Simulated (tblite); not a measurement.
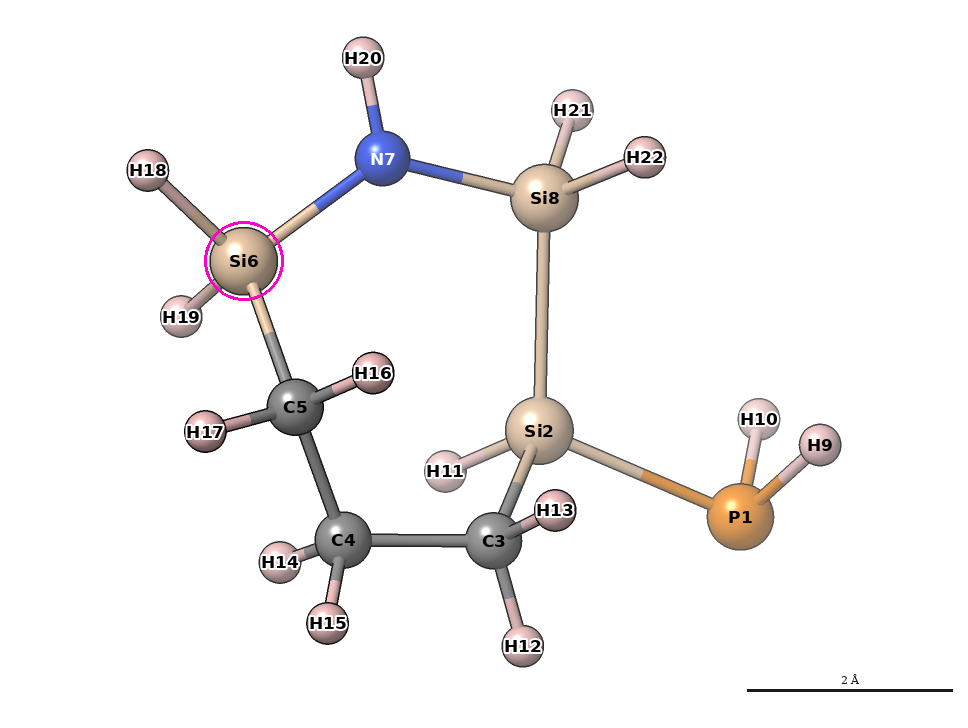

Orthographic view. Depth is shown by fading: the farther an atom, the more it takes the colour of the background. The computed structure is the end point of a GFN2-xTB optimisation. A GFN2-xTB frequency run at this geometry shows a minimum.

### Which atoms are bonded to the circled atom?

The circled atom is Si6; it is bonded to C5, N7, H18, H19.

### What is the shortest path along bonds from the circled atom to H15?

Si6–C5–C4–H15, 3 bonds; through space the two are 3.84 Å apart.

### Which atom is farthest from the viewer?

H10, 2.8 Å behind the mean position.

### Of Si8 and H21, which is nearer the viewer?

Si8; the bond to H21 points away from the viewer, so it looks shorter than its 1.47 Å.

Time and hardware: the GFN2-xTB harmonic vibrations run behind this (22 atoms in its input) needed 2.6 s of wall time on one thread of Arm Neoverse N1, with a peak memory of 0.18 GiB. The host was shared with other jobs.
